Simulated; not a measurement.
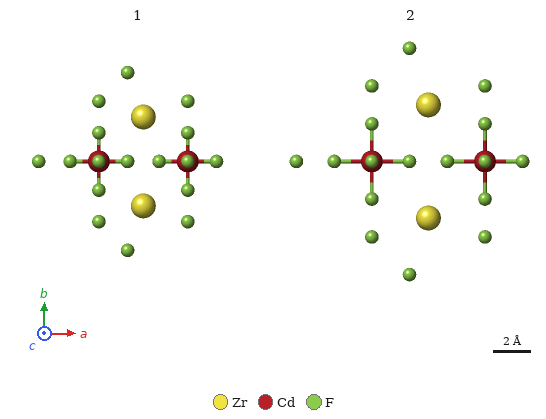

Two geometries of crystalline ZrCdF$_{6}$ (a generated structure, set up in Pm-3m) (coarse preliminary run), drawn at one scale. One is the start of a relaxation, the other its converged end. Style: ball-and-stick. Shown: the atoms within 5.0 Å of the atom that moves most (axes of the cell of the calculation), along the c axis.

Computed with DFT PBE, scalar-relativistic, plane waves, PAW. (plane-wave cutoff 420 eV; k-point mesh 4 × 4 × 4; occupations gaussian; smearing width 0.1 eV; no spin polarisation; cell and atoms relaxed; force threshold 0.04 eV/Å; at most 70 steps)

Which geometry has the lower energy?

Answer. Structure 2 is the relaxed one. The largest moves relative to the cell, 0.060 Å, are those of F atoms. Zr and Cd stay in place. The volume changes by +105.9 %, with a = b = c 4.830 → 6.145 Å (+27.2 %). Among the contacts that change: Cd–F 1.559 → 2.043 Å. The space group stays Pm-3m (No. 221). The energy falls by 3073 meV per atom in 11 accepted moves (14 points after the start). The largest force component goes from 17 to 0.0035 eV/Å. The pressure goes from 119.95 to 0.04 GPa. The SCF was repeated 3 times at an unchanged geometry on a basis and grid sized afresh for the cell, which shifted the energy by 286 meV per atom at most. Cost: 2.9 min on 1 thread of Arm Neoverse N1 (shared host), peak memory 0.57 GiB.
